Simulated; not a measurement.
```xyz
4
charge 0, multiplicity 1
Mg    0.1513   -1.1291    0.5997
Zn   -0.1589    1.1868   -0.6303
H     0.3530   -2.6361    1.4000
H    -0.3454    2.5783   -1.3694
```

Describe the molecule in this file.

Formula H₂MgZn. The point group is C∞v. All atoms lie on one line. Coordination: 1 Mg linear; 1 Zn linear.

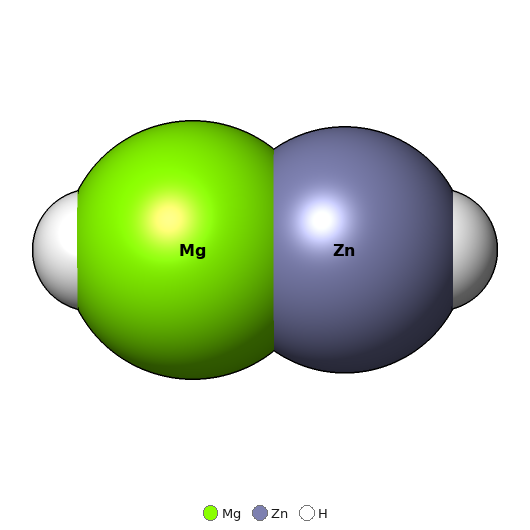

(Drawn from a calculation with the program.)

Cost: the r2SCAN-D4/def2-TZVPP run behind this (4 atoms in its input) took 2.9 s of wall time on 2 threads of Arm Neoverse V1. The host was shared, and the program was a development build.
